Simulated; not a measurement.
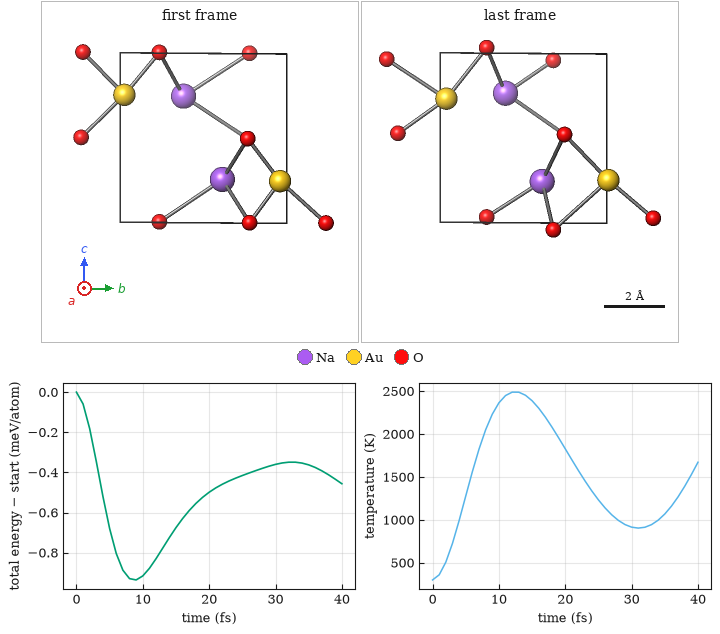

First-principles dynamics of a defect cell of composition Na$_{2}$Au$_{2}$O$_{3}$ (7 atoms in the cell), 40 fs long. A ball-and-stick model of the simulation cell, seen along the a axis. Bonds to atoms that aren't drawn are left out.

These are results of DFT, PAW plane waves, PBE, not measurements. Set-up: plane-wave cutoff 420 eV; k-point mesh 4 × 3 × 3; Fermi-Dirac smearing 0.1 eV; constant energy (NVE); velocities drawn for 300 K; time step 1 fs.

Q: Check the integration.

A: The total energy stays between −0.94 and 0 meV per atom of its start. A straight-line fit has a slope that amounts to +0.24 meV per atom over 40 fs (0.1 % of the mean kinetic energy), and the ripple about it is 0.3 % of the kinetic energy's fluctuation. With a drift under 2 % and a ripple under 7 %, the integration is accurate. Over the second half the temperature averages 1239 K (spread ±285 K). It is well above the start because potential energy is released as heat. The potential energy in the second half lies on average 104 meV per atom below the first frame. The first frame is far from relaxed (forces up to 11.7 eV/Å), so much of the motion is the structure settling.

Limits of the set-up: the periodic images lie only 3.9 Å apart, so the values are limited by the cell's size.

Run time: the run behind this (7 atoms in its input) took 1.9 min on 2 threads of Arm Neoverse V2. The command was `dft run input.yaml --threads 2 --pin off --max-ram 2560MiB --backend cpu --events-out ev --progress --plain --runs-dir out`. The host was shared, and the program was a development build.
